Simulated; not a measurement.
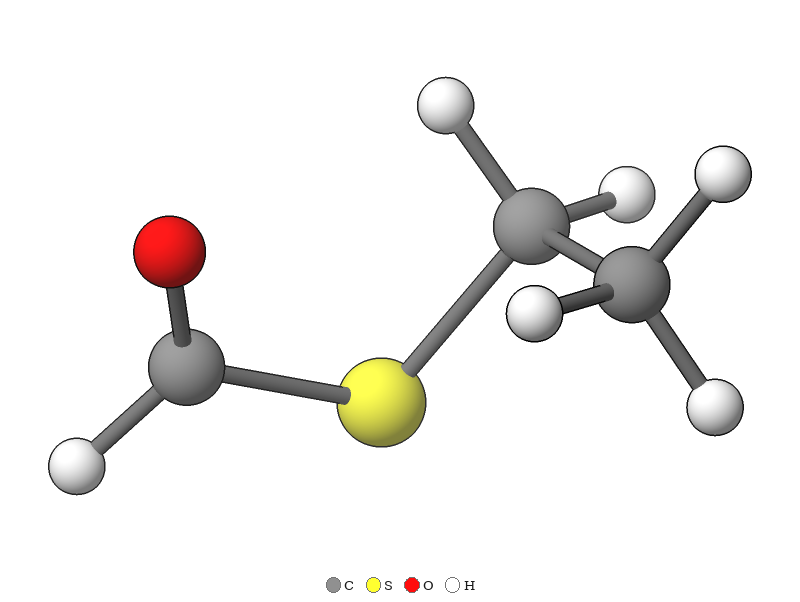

Starting geometry of the run.

Input file:

```yaml
crystal:
  periodic: [false, false, false]
  atoms:
    - {symbol: C, position_ang: [0.086772, -0.200059, 1.432521]}
    - {symbol: C, position_ang: [0.512490, 0.703004, 0.293054]}
    - {symbol: S, position_ang: [1.026410, -0.202450, -1.183658]}
    - {symbol: C, position_ang: [-0.535761, -0.515540, -1.912091]}
    - {symbol: O, position_ang: [-1.600002, -0.165275, -1.482676]}
    - {symbol: H, position_ang: [-0.185364, 0.401737, 2.303821]}
    - {symbol: H, position_ang: [0.891796, -0.877204, 1.723633]}
    - {symbol: H, position_ang: [-0.781441, -0.795404, 1.148567]}
    - {symbol: H, position_ang: [1.372274, 1.318880, 0.563762]}
    - {symbol: H, position_ang: [-0.299415, 1.363733, -0.015296]}
    - {symbol: H, position_ang: [-0.422459, -1.088223, -2.850939]}
basis:
  gaussian: {orbitals: "6-31G*"}
hamiltonian: {xc: {name: r2SCAN}, dispersion: d4}
md: {timestep: 2 fs, n_steps: 50, ensemble: nve, temperature: 1000, initial_velocities: maxwell_boltzmann, seed: 96}
```

It was started with:

```sh
dft run in.yaml --threads 4 --pin off --events-out ev --progress --plain --max-ram 10444MiB
```

What the program printed (its end):

```
mean field -16086.17199475 eV, -591.1559172080 hartree, gradient 1.3e-5 eV, S^2 0.000000; 1 other end points of the search recorded, 0 dependent functions left out
the calculation of the forces begins
reference -16086.17200189 eV, -591.1559174704 hartree; 24, 24 occupied and 67, 67 virtual orbitals, 1110 factors
md step    50: t =   100.00 fs  T =   368.2 K  F+E_penalty+E_count = -16086.22880414 eV  E_kin = 0.428306 eV  conserved = -16085.80049828 eV  (51 SCF iters, 5 dispersion substeps)
Total energy: -16086.22881128 eV, -591.1580051769 hartree
Atom 0 at    -0.073576    -0.138946     1.425366 Å, force     3.644167     1.605929     2.382682 eV/Å
Atom 1 at     0.646855     0.669958     0.327583 Å, force    -3.615401    -0.242794    -1.823835 eV/Å
Atom 2 at     1.030319    -0.194497    -1.226535 Å, force     2.048026    -0.318091     0.355879 eV/Å
Atom 3 at    -0.497833    -0.415498    -1.904777 Å, force    -2.558690    -0.235149    -2.589476 eV/Å
Atom 4 at    -1.622823    -0.335051    -1.416405 Å, force     1.106890     0.181777     0.222846 eV/Å
Atom 5 at     0.134113     0.580832     2.314687 Å, force    -0.975176    -1.109419    -0.835424 eV/Å
Atom 6 at     0.616445    -0.979471     1.704200 Å, force    -1.026483     0.075855    -0.310956 eV/Å
Atom 7 at    -1.124826    -0.384151     1.384451 Å, force    -0.127893    -0.049036    -0.671914 eV/Å
Atom 8 at     1.523208     1.217507     0.564786 Å, force     0.993074     0.269304     0.790595 eV/Å
Atom 9 at    -0.082113     1.389444    -0.135517 Å, force     0.446922    -0.023191     0.985491 eV/Å
Atom 10 at    -0.395883    -0.585412    -3.060495 Å, force     0.064564    -0.155185     1.494110 eV/Å
Dipole moment:     0.359296     0.180569     0.235536 e Å
```

The run converged.

Cost: a run of the calculation behind this (11 atoms in its input) took 73 s on 4 threads of Arm Neoverse V2. The host was shared, and the program was a development build.
